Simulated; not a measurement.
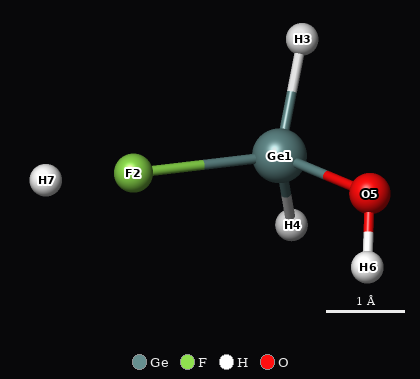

Fig. 1: The structure as given in the input (ball-and-stick view, seen at a tilt; atoms are numbered from 1 in the order of the input). Sticks mark near contacts. Bond lengths as drawn: F–Ge 2.01 Å, Ge–H 1.54 to 1.55 Å, Ge–O 1.78 Å and H–O 0.97 Å.

**GeH4OF: molecular dynamics (part 1 of 3)**

- system: GeH4OF, multiplicity 2
- method: UKS B3LYP-D4/def2-SVP

It belongs to a series of runs on one base structure; here: dynamics from the highest image of the converged band. Figures and captions count atoms from 1; the log counts them from 0 in places.

**Input file**
```yaml
crystal:
  periodic: [false, false, false]
  atoms:
    - { symbol: Ge, position_ang: [0.023586, -0.040759, 0.037438] }
    - { symbol: F, position_ang: [0.078971, 0.069435, 2.039549] }
    - { symbol: H, position_ang: [1.460392, -0.050553, -0.523148] }
    - { symbol: H, position_ang: [-0.846584, 1.137931, -0.483035] }
    - { symbol: O, position_ang: [-0.66382, -1.612473, -0.454649] }
    - { symbol: H, position_ang: [-1.596346, -1.709652, -0.218273] }
    - { symbol: H, position_ang: [0.1534, 0.116571, 3.243317] }
magnetization:
  spin_polarized: true
  initial_magnetization: 1
basis:
  gaussian: { orbitals: def2-SVP }
hamiltonian:
  xc: b3lyp
  dispersion: d4
md:
  timestep: 0.5
  n_steps: 200
  ensemble: nve
  temperature: 100.0
  initial_velocities: maxwell_boltzmann
  seed: 9499
```

Run on 2 threads of Arm Neoverse V1, 24 GiB of memory available, shared host.

Run as:
```bash
dft run input.yaml --threads 2 --pin off --max-ram 3072MiB --backend cpu --events-out ev --progress --plain --runs-dir out
```

**What the program printed**
```
Engine: dft, aarch64-unknown-linux-gnu
Functional definition: B3LYP
  parameter a0 = 0.2
  parameter ax = 0.72
  parameter ac = 0.81
  exchange = (1 - a0 - ax)*slater_x + ax*b88_x + a0*exact_x
  correlation = (1 - ac)*vwn_rpa_c + ac*lyp_c
842 factors; integrals over basis functions are off by at most 3.5e-4 eV
mean field evaluation 1: about -61329.5897 eV, gradient 4.1e1 eV
mean field evaluation 2: about -61302.1209 eV, gradient 8.9e1 eV
mean field evaluation 4: about -61335.2084 eV, gradient 7.5e0 eV
mean field evaluation 8: about -61335.3912 eV, gradient 1.6e-1 eV
mean field evaluation 16: about -61335.3914 eV, gradient 7.6e-5 eV
mean field -61335.39144953 eV, -2254.0340611485 hartree, gradient 7.6e-5 eV, S^2 0.756029; 0 other end points of the search recorded, 0 dependent functions left out
the calculation of the forces begins
reference -61335.39170043 eV, -2254.0340703692 hartree; 27, 26 occupied and 53, 54 virtual orbitals, 842 factors
md step     0: t =     0.00 fs  T =   100.0 K  F+E_penalty+E_count = -61335.53129790 eV  E_kin = 0.064630 eV  conserved = -61335.46666790 eV  (28 SCF iters)
these checks for a lower state are left out or cut short: starts, cluster_reference, orbital_swaps, neighbouring_geometries, increment
842 factors; integrals over basis functions are off by at most 3.5e-4 eV
mean field -61335.39024940 eV, -2254.0340170447 hartree, gradient 1.8e-5 eV, S^2 0.756043; 0 other end points of the search recorded, 0 dependent functions left out
the calculation of the forces begins
reference -61335.39050063 eV, -2254.0340262773 hartree; 27, 26 occupied and 53, 54 virtual orbitals, 842 factors
md step     1: t =     0.50 fs  T =    98.1 K  F+E_penalty+E_count = -61335.53004954 eV  E_kin = 0.063424 eV  conserved = -61335.46662540 eV  (29 SCF iters)
[... from here on the SCF iterations and repeated set-up lines of each step are left out, up to the last step ...]
md step     2: t =     1.00 fs  T =    93.4 K  F+E_penalty+E_count = -61335.52690500 eV  E_kin = 0.060371 eV  conserved = -61335.46653434 eV  (28 SCF iters)
md step     3: t =     1.50 fs  T =    87.9 K  F+E_penalty+E_count = -61335.52326296 eV  E_kin = 0.056826 eV  conserved = -61335.46643649 eV  (28 SCF iters)
md step     4: t =     2.00 fs  T =    84.0 K  F+E_penalty+E_count = -61335.52064645 eV  E_kin = 0.054277 eV  conserved = -61335.46636953 eV  (28 SCF iters)
md step     5: t =     2.50 fs  T =    83.2 K  F+E_penalty+E_count = -61335.52010611 eV  E_kin = 0.053751 eV  conserved = -61335.46635502 eV  (27 SCF iters)
md step     6: t =     3.00 fs  T =    85.8 K  F+E_penalty+E_count = -61335.52187423 eV  E_kin = 0.055481 eV  conserved = -61335.46639335 eV  (28 SCF iters)
md step     7: t =     3.50 fs  T =    91.1 K  F+E_penalty+E_count = -61335.52535853 eV  E_kin = 0.058895 eV  conserved = -61335.46646375 eV  (27 SCF iters)
md step     8: t =     4.00 fs  T =    97.4 K  F+E_penalty+E_count = -61335.52947628 eV  E_kin = 0.062947 eV  conserved = -61335.46652944 eV  (28 SCF iters)
md step     9: t =     4.50 fs  T =   103.2 K  F+E_penalty+E_count = -61335.53323760 eV  E_kin = 0.066688 eV  conserved = -61335.46654971 eV  (28 SCF iters)
md step    10: t =     5.00 fs  T =   108.1 K  F+E_penalty+E_count = -61335.53637381 eV  E_kin = 0.069874 eV  conserved = -61335.46650001 eV  (29 SCF iters)
md step    11: t =     5.50 fs  T =   113.4 K  F+E_penalty+E_count = -61335.53970086 eV  E_kin = 0.073310 eV  conserved = -61335.46639053 eV  (30 SCF iters)
md step    12: t =     6.00 fs  T =   121.7 K  F+E_penalty+E_count = -61335.54493910 eV  E_kin = 0.078668 eV  conserved = -61335.46627065 eV  (30 SCF iters)
md step    13: t =     6.50 fs  T =   135.8 K  F+E_penalty+E_count = -61335.55396005 eV  E_kin = 0.087758 eV  conserved = -61335.46620231 eV  (30 SCF iters)
md step    14: t =     7.00 fs  T =   157.2 K  F+E_penalty+E_count = -61335.56784954 eV  E_kin = 0.101628 eV  conserved = -61335.46622129 eV  (30 SCF iters)
md step    15: t =     7.50 fs  T =   185.8 K  F+E_penalty+E_count = -61335.58637743 eV  E_kin = 0.120063 eV  conserved = -61335.46631490 eV  (30 SCF iters)
md step    16: t =     8.00 fs  T =   219.3 K  F+E_penalty+E_count = -61335.60819889 eV  E_kin = 0.141759 eV  conserved = -61335.46644008 eV  (29 SCF iters)
md step    17: t =     8.50 fs  T =   255.2 K  F+E_penalty+E_count = -61335.63152474 eV  E_kin = 0.164958 eV  conserved = -61335.46656674 eV  (29 SCF iters)
md step    18: t =     9.00 fs  T =   290.8 K  F+E_penalty+E_count = -61335.65463070 eV  E_kin = 0.187923 eV  conserved = -61335.46670757 eV  (29 SCF iters, 3 dispersion substeps)
md step    19: t =     9.50 fs  T =   323.1 K  F+E_penalty+E_count = -61335.67575270 eV  E_kin = 0.208842 eV  conserved = -61335.46691068 eV  (29 SCF iters, 3 dispersion substeps)
md step    20: t =    10.00 fs  T =   348.6 K  F+E_penalty+E_count = -61335.69249800 eV  E_kin = 0.225292 eV  conserved = -61335.46720588 eV  (29 SCF iters, 3 dispersion substeps)
md step    21: t =    10.50 fs  T =   362.1 K  F+E_penalty+E_count = -61335.70154483 eV  E_kin = 0.234021 eV  conserved = -61335.46752350 eV  (29 SCF iters, 3 dispersion substeps)
md step    22: t =    11.00 fs  T =   359.2 K  F+E_penalty+E_count = -61335.69977918 eV  E_kin = 0.232138 eV  conserved = -61335.46764156 eV  (29 SCF iters, 3 dispersion substeps)
md step    23: t =    11.50 fs  T =   340.7 K  F+E_penalty+E_count = -61335.68748790 eV  E_kin = 0.220209 eV  conserved = -61335.46727927 eV  (29 SCF iters, 3 dispersion substeps)
md step    24: t =    12.00 fs  T =   318.1 K  F+E_penalty+E_count = -61335.67202160 eV  E_kin = 0.205604 eV  conserved = -61335.46641796 eV  (29 SCF iters, 3 dispersion substeps)
md step    25: t =    12.50 fs  T =   312.2 K  F+E_penalty+E_count = -61335.66738098 eV  E_kin = 0.201802 eV  conserved = -61335.46557855 eV  (29 SCF iters, 3 dispersion substeps)
md step    26: t =    13.00 fs  T =   341.7 K  F+E_penalty+E_count = -61335.68631751 eV  E_kin = 0.220815 eV  conserved = -61335.46550278 eV  (29 SCF iters, 3 dispersion substeps)
md step    27: t =    13.50 fs  T =   407.8 K  F+E_penalty+E_count = -61335.72988219 eV  E_kin = 0.263542 eV  conserved = -61335.46634056 eV  (29 SCF iters, 3 dispersion substeps)
md step    28: t =    14.00 fs  T =   492.0 K  F+E_penalty+E_count = -61335.78544856 eV  E_kin = 0.318005 eV  conserved = -61335.46744334 eV  (29 SCF iters, 3 dispersion substeps)
md step    29: t =    14.50 fs  T =   569.1 K  F+E_penalty+E_count = -61335.83590356 eV  E_kin = 0.367808 eV  conserved = -61335.46809603 eV  (29 SCF iters, 3 dispersion substeps)
md step    30: t =    15.00 fs  T =   622.1 K  F+E_penalty+E_count = -61335.87017762 eV  E_kin = 0.402054 eV  conserved = -61335.46812403 eV  (28 SCF iters, 3 dispersion substeps)
md step    31: t =    15.50 fs  T =   647.8 K  F+E_penalty+E_count = -61335.88642575 eV  E_kin = 0.418650 eV  conserved = -61335.46777605 eV  (28 SCF iters, 3 dispersion substeps)
md step    32: t =    16.00 fs  T =   652.2 K  F+E_penalty+E_count = -61335.88888346 eV  E_kin = 0.421544 eV  conserved = -61335.46733900 eV  (29 SCF iters, 3 dispersion substeps)
md step    33: t =    16.50 fs  T =   644.8 K  F+E_penalty+E_count = -61335.88370997 eV  E_kin = 0.416763 eV  conserved = -61335.46694676 eV  (29 SCF iters, 3 dispersion substeps)
md step    34: t =    17.00 fs  T =   634.7 K  F+E_penalty+E_count = -61335.87681220 eV  E_kin = 0.410203 eV  conserved = -61335.46660898 eV  (29 SCF iters, 3 dispersion substeps)
md step    35: t =    17.50 fs  T =   630.0 K  F+E_penalty+E_count = -61335.87348789 eV  E_kin = 0.407187 eV  conserved = -61335.46630084 eV  (30 SCF iters, 3 dispersion substeps)
md step    36: t =    18.00 fs  T =   638.4 K  F+E_penalty+E_count = -61335.87861486 eV  E_kin = 0.412583 eV  conserved = -61335.46603187 eV  (30 SCF iters, 3 dispersion substeps)
md step    37: t =    18.50 fs  T =   666.2 K  F+E_penalty+E_count = -61335.89642244 eV  E_kin = 0.430561 eV  conserved = -61335.46586101 eV  (29 SCF iters, 3 dispersion substeps)
md step    38: t =    19.00 fs  T =   717.4 K  F+E_penalty+E_count = -61335.92954840 eV  E_kin = 0.463655 eV  conserved = -61335.46589331 eV  (30 SCF iters, 3 dispersion substeps)
md step    39: t =    19.50 fs  T =   791.0 K  F+E_penalty+E_count = -61335.97745513 eV  E_kin = 0.511197 eV  conserved = -61335.46625855 eV  (29 SCF iters, 3 dispersion substeps)
md step    40: t =    20.00 fs  T =   878.1 K  F+E_penalty+E_count = -61336.03458957 eV  E_kin = 0.567535 eV  conserved = -61335.46705422 eV  (30 SCF iters, 3 dispersion substeps)
md step    41: t =    20.50 fs  T =   960.9 K  F+E_penalty+E_count = -61336.08925769 eV  E_kin = 0.621049 eV  conserved = -61335.46820897 eV  (29 SCF iters, 3 dispersion substeps)
md step    42: t =    21.00 fs  T =  1014.9 K  F+E_penalty+E_count = -61336.12524571 eV  E_kin = 0.655953 eV  conserved = -61335.46929310 eV  (29 SCF iters, 3 dispersion substeps)
md step    43: t =    21.50 fs  T =  1020.2 K  F+E_penalty+E_count = -61336.12880087 eV  E_kin = 0.659334 eV  conserved = -61335.46946682 eV  (28 SCF iters, 3 dispersion substeps)
md step    44: t =    22.00 fs  T =   979.3 K  F+E_penalty+E_count = -61336.10094924 eV  E_kin = 0.632926 eV  conserved = -61335.46802368 eV  (28 SCF iters, 3 dispersion substeps)
md step    45: t =    22.50 fs  T =   929.5 K  F+E_penalty+E_count = -61336.06630704 eV  E_kin = 0.600713 eV  conserved = -61335.46559450 eV  (28 SCF iters, 3 dispersion substeps)
md step    46: t =    23.00 fs  T =   924.7 K  F+E_penalty+E_count = -61336.06197278 eV  E_kin = 0.597619 eV  conserved = -61335.46435354 eV  (29 SCF iters, 3 dispersion substeps)
md step    47: t =    23.50 fs  T =   991.2 K  F+E_penalty+E_count = -61336.10622252 eV  E_kin = 0.640589 eV  conserved = -61335.46563370 eV  (29 SCF iters, 3 dispersion substeps)
md step    48: t =    24.00 fs  T =  1101.8 K  F+E_penalty+E_count = -61336.18016777 eV  E_kin = 0.712085 eV  conserved = -61335.46808317 eV  (27 SCF iters, 3 dispersion substeps)
md step    49: t =    24.50 fs  T =  1201.9 K  F+E_penalty+E_count = -61336.24637581 eV  E_kin = 0.776783 eV  conserved = -61335.46959253 eV  (28 SCF iters, 3 dispersion substeps)
md step    50: t =    25.00 fs  T =  1253.1 K  F+E_penalty+E_count = -61336.27945516 eV  E_kin = 0.809903 eV  conserved = -61335.46955251 eV  (28 SCF iters, 3 dispersion substeps)
md step    51: t =    25.50 fs  T =  1250.8 K  F+E_penalty+E_count = -61336.27699028 eV  E_kin = 0.808417 eV  conserved = -61335.46857378 eV  (28 SCF iters, 3 dispersion substeps)
md step    52: t =    26.00 fs  T =  1214.0 K  F+E_penalty+E_count = -61336.25201636 eV  E_kin = 0.784634 eV  conserved = -61335.46738224 eV  (29 SCF iters, 3 dispersion substeps)
md step    53: t =    26.50 fs  T =  1169.5 K  F+E_penalty+E_count = -61336.22219285 eV  E_kin = 0.755816 eV  conserved = -61335.46637695 eV  (29 SCF iters, 3 dispersion substeps)
md step    54: t =    27.00 fs  T =  1141.0 K  F+E_penalty+E_count = -61336.20311617 eV  E_kin = 0.737412 eV  conserved = -61335.46570417 eV  (29 SCF iters, 3 dispersion substeps)
md step    55: t =    27.50 fs  T =  1145.0 K  F+E_penalty+E_count = -61336.20544690 eV  E_kin = 0.740025 eV  conserved = -61335.46542217 eV  (28 SCF iters, 3 dispersion substeps)
md step    56: t =    28.00 fs  T =  1188.4 K  F+E_penalty+E_count = -61336.23362673 eV  E_kin = 0.768031 eV  conserved = -61335.46559586 eV  (30 SCF iters, 3 dispersion substeps)
md step    57: t =    28.50 fs  T =  1266.4 K  F+E_penalty+E_count = -61336.28479283 eV  E_kin = 0.818490 eV  conserved = -61335.46630300 eV  (30 SCF iters, 3 dispersion substeps)
md step    58: t =    29.00 fs  T =  1362.0 K  F+E_penalty+E_count = -61336.34780963 eV  E_kin = 0.880260 eV  conserved = -61335.46755007 eV  (30 SCF iters, 3 dispersion substeps)
md step    59: t =    29.50 fs  T =  1446.2 K  F+E_penalty+E_count = -61336.40374732 eV  E_kin = 0.934664 eV  conserved = -61335.46908325 eV  (29 SCF iters, 3 dispersion substeps)
md step    60: t =    30.00 fs  T =  1486.1 K  F+E_penalty+E_count = -61336.43061308 eV  E_kin = 0.960453 eV  conserved = -61335.47016025 eV  (29 SCF iters, 3 dispersion substeps)
md step    61: t =    30.50 fs  T =  1463.0 K  F+E_penalty+E_count = -61336.41519088 eV  E_kin = 0.945534 eV  conserved = -61335.46965650 eV  (28 SCF iters, 3 dispersion substeps)
md step    62: t =    31.00 fs  T =  1395.4 K  F+E_penalty+E_count = -61336.36900793 eV  E_kin = 0.901853 eV  conserved = -61335.46715529 eV  (28 SCF iters, 3 dispersion substeps)
md step    63: t =    31.50 fs  T =  1342.1 K  F+E_penalty+E_count = -61336.33181675 eV  E_kin = 0.867379 eV  conserved = -61335.46443754 eV  (29 SCF iters, 3 dispersion substeps)
md step    64: t =    32.00 fs  T =  1361.1 K  F+E_penalty+E_count = -61336.34403525 eV  E_kin = 0.879703 eV  conserved = -61335.46433205 eV  (29 SCF iters, 3 dispersion substeps)
md step    65: t =    32.50 fs  T =  1454.9 K  F+E_penalty+E_count = -61336.40722733 eV  E_kin = 0.940288 eV  conserved = -61335.46693962 eV  (28 SCF iters, 3 dispersion substeps)
md step    66: t =    33.00 fs  T =  1567.6 K  F+E_penalty+E_count = -61336.48268697 eV  E_kin = 1.013163 eV  conserved = -61335.46952417 eV  (28 SCF iters, 3 dispersion substeps)
md step    67: t =    33.50 fs  T =  1639.1 K  F+E_penalty+E_count = -61336.52958844 eV  E_kin = 1.059357 eV  conserved = -61335.47023145 eV  (28 SCF iters, 3 dispersion substeps)
md step    68: t =    34.00 fs  T =  1646.6 K  F+E_penalty+E_count = -61336.53355905 eV  E_kin = 1.064213 eV  conserved = -61335.46934625 eV  (28 SCF iters, 3 dispersion substeps)
md step    69: t =    34.50 fs  T =  1604.9 K  F+E_penalty+E_count = -61336.50516271 eV  E_kin = 1.037273 eV  conserved = -61335.46789009 eV  (28 SCF iters, 3 dispersion substeps)
md step    70: t =    35.00 fs  T =  1545.6 K  F+E_penalty+E_count = -61336.46548515 eV  E_kin = 0.998916 eV  conserved = -61335.46656904 eV  (28 SCF iters, 3 dispersion substeps)
md step    71: t =    35.50 fs  T =  1499.5 K  F+E_penalty+E_count = -61336.43481271 eV  E_kin = 0.969137 eV  conserved = -61335.46567559 eV  (29 SCF iters, 3 dispersion substeps)
md step    72: t =    36.00 fs  T =  1488.4 K  F+E_penalty+E_count = -61336.42726752 eV  E_kin = 0.961964 eV  conserved = -61335.46530310 eV  (29 SCF iters, 3 dispersion substeps)
md step    73: t =    36.50 fs  T =  1521.4 K  F+E_penalty+E_count = -61336.44878080 eV  E_kin = 0.983280 eV  conserved = -61335.46550045 eV  (29 SCF iters, 3 dispersion substeps)
md step    74: t =    37.00 fs  T =  1593.4 K  F+E_penalty+E_count = -61336.49611825 eV  E_kin = 1.029803 eV  conserved = -61335.46631569 eV  (29 SCF iters, 3 dispersion substeps)
md step    75: t =    37.50 fs  T =  1684.4 K  F+E_penalty+E_count = -61336.55636471 eV  E_kin = 1.088652 eV  conserved = -61335.46771308 eV  (28 SCF iters, 3 dispersion substeps)
md step    76: t =    38.00 fs  T =  1762.0 K  F+E_penalty+E_count = -61336.60813305 eV  E_kin = 1.138765 eV  conserved = -61335.46936811 eV  (28 SCF iters, 3 dispersion substeps)
md step    77: t =    38.50 fs  T =  1790.3 K  F+E_penalty+E_count = -61336.62750824 eV  E_kin = 1.157084 eV  conserved = -61335.47042402 eV  (28 SCF iters, 3 dispersion substeps)
md step    78: t =    39.00 fs  T =  1751.5 K  F+E_penalty+E_count = -61336.60164814 eV  E_kin = 1.131977 eV  conserved = -61335.46967072 eV  (28 SCF iters, 3 dispersion substeps)
md step    79: t =    39.50 fs  T =  1669.4 K  F+E_penalty+E_count = -61336.54576326 eV  E_kin = 1.078911 eV  conserved = -61335.46685275 eV  (28 SCF iters, 3 dispersion substeps)
md step    80: t =    40.00 fs  T =  1608.7 K  F+E_penalty+E_count = -61336.50390568 eV  E_kin = 1.039728 eV  conserved = -61335.46417760 eV  (29 SCF iters, 3 dispersion substeps)
md step    81: t =    40.50 fs  T =  1626.2 K  F+E_penalty+E_count = -61336.51554763 eV  E_kin = 1.051010 eV  conserved = -61335.46453719 eV  (29 SCF iters, 3 dispersion substeps)
md step    82: t =    41.00 fs  T =  1714.5 K  F+E_penalty+E_count = -61336.57552232 eV  E_kin = 1.108058 eV  conserved = -61335.46746410 eV  (28 SCF iters, 3 dispersion substeps)
md step    83: t =    41.50 fs  T =  1810.9 K  F+E_penalty+E_count = -61336.64030614 eV  E_kin = 1.170407 eV  conserved = -61335.46989942 eV  (28 SCF iters, 3 dispersion substeps)
md step    84: t =    42.00 fs  T =  1857.7 K  F+E_penalty+E_count = -61336.67088476 eV  E_kin = 1.200626 eV  conserved = -61335.47025922 eV  (28 SCF iters, 3 dispersion substeps)
md step    85: t =    42.50 fs  T =  1839.5 K  F+E_penalty+E_count = -61336.65799753 eV  E_kin = 1.188866 eV  conserved = -61335.46913156 eV  (28 SCF iters, 3 dispersion substeps)
md step    86: t =    43.00 fs  T =  1777.1 K  F+E_penalty+E_count = -61336.61614871 eV  E_kin = 1.148546 eV  conserved = -61335.46760226 eV  (28 SCF iters, 3 dispersion substeps)
md step    87: t =    43.50 fs  T =  1704.4 K  F+E_penalty+E_count = -61336.56787056 eV  E_kin = 1.101550 eV  conserved = -61335.46632076 eV  (28 SCF iters, 3 dispersion substeps)
md step    88: t =    44.00 fs  T =  1651.7 K  F+E_penalty+E_count = -61336.53304058 eV  E_kin = 1.067517 eV  conserved = -61335.46552405 eV  (29 SCF iters, 3 dispersion substeps)
```

Timing: the B3LYP-D4/def2-SVP dynamics run behind this (7 atoms in its input) took 7.8 min of wall time on 2 threads of Arm Neoverse V1. The machine was shared, so the time is rough. The program was a development build.
